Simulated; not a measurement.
# Amorphous Ga₂O₃ at 4.75 g/cm³: density of states by PBEsol, PBE, r²SCAN and HSE06

Amorphous Ga₂O₃ at 4.75 g/cm³. The cell has 80 atoms. It was melted and quenched with a machine-learned potential, then relaxed with PBE. The same atoms were then run with PBEsol, PBE, r²SCAN and HSE06, each at the Γ point alone. Each curve has its zero at its own highest filled level.

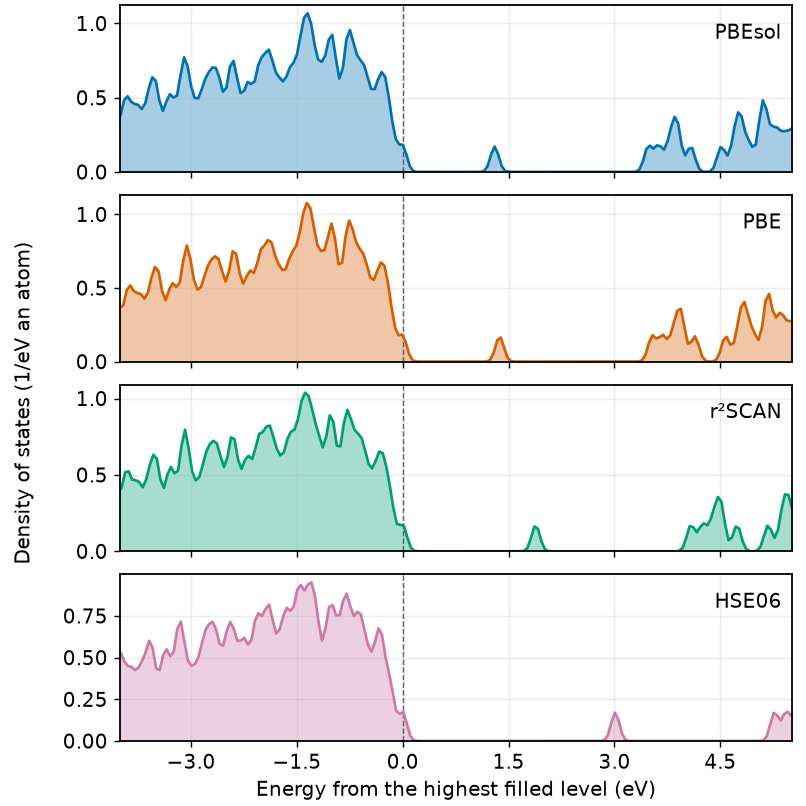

| functional | gap (eV) |
| --- | --- |
| PBEsol | 1.30 |
| PBE | 1.37 |
| r²SCAN | 1.89 |
| HSE06 | 3.01 |

The lone PBEsol peak at 1.3 eV is a single level: the Γ point catches only the bottom of that band here and with the other functionals, and more k-points would fill the empty stretch above it. From PBEsol to HSE06 the gap grows by 1.71 eV, from 1.30 to 3.01 eV.

Unless a measurement is named, the values are calculated.

What the underlying runs cost (SCF and DOS, Ga2O3, 80 atoms, k-mesh 1×1×1), all on 4 threads of Arm Neoverse V2, shared host:

| level | cutoff | wall time |
| --- | --- | --- |
| PBE | 420 eV | 19 s |
| HSE06 | 420 eV | 4.8 min |
| r2SCAN | 500 eV | 39 s |
| PBEsol | 420 eV | 18 s |
